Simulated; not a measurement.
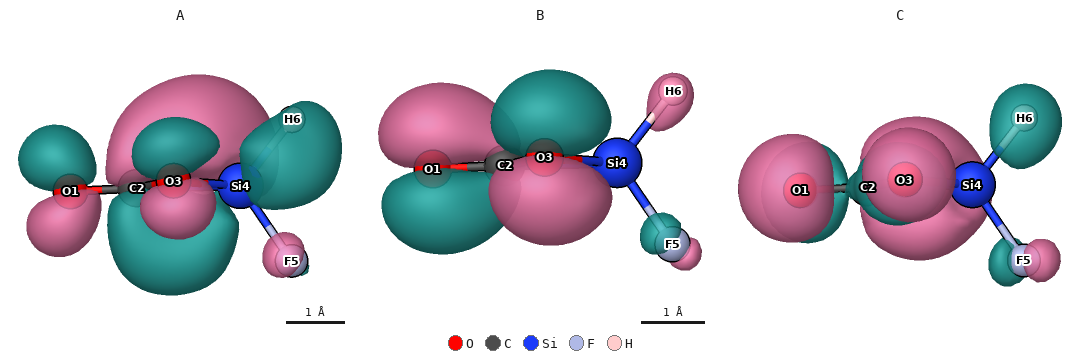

CHFO2Si. Three frontier orbitals at ±0.1 Å⁻³ᐟ² (teal and pink are the two phases), in no order.

Geometry: PBE0-D4/def2-TZVP.

Method: RKS PBE0-D4/def2-TZVPP.

```xyz
6

O     0.0218   -2.2782   -0.3795
C     0.0572   -1.1231   -0.1640
O     1.1635   -0.3025    0.1218
Si   -0.2242    0.6401    0.1054
F    -0.3544    1.6763   -1.0764
H    -0.6218    1.3236    1.3464
```

> Which picture is the HOMO−1, the HOMO and the LUMO?

B is the HOMO−1 (−10.12 eV). Its weight (Hirshfeld) is mainly on O3 (about 45 %), O1 (about 35 %) and C2 (about 10 %); largely a combination of lone pairs on O3 and O1. C is the HOMO (−7.83 eV). By Hirshfeld shares it lies mainly on O1 (about 35 %), O3 (about 20 %), C2 (about 20 %) and Si4 (about 20 %). A is the LUMO (−1.32 eV). Its weight (Hirshfeld) is mainly on Si4 (about 35 %), C2 (about 30 %), O1 (about 15 %) and O3 (about 15 %).

> What is the HOMO–LUMO gap?

6.51 eV between the orbital energies.

Run time: the PBE0-D4/def2-TZVPP single point behind this (6 atoms in its input) took 2.5 s (wall time) on 2 threads of Arm Neoverse V1. Command: `dft run in.yaml --threads 2 --pin off --events-out ev --progress --plain --max-ram 4352MiB`. The host was shared with other jobs. The program was a development build.
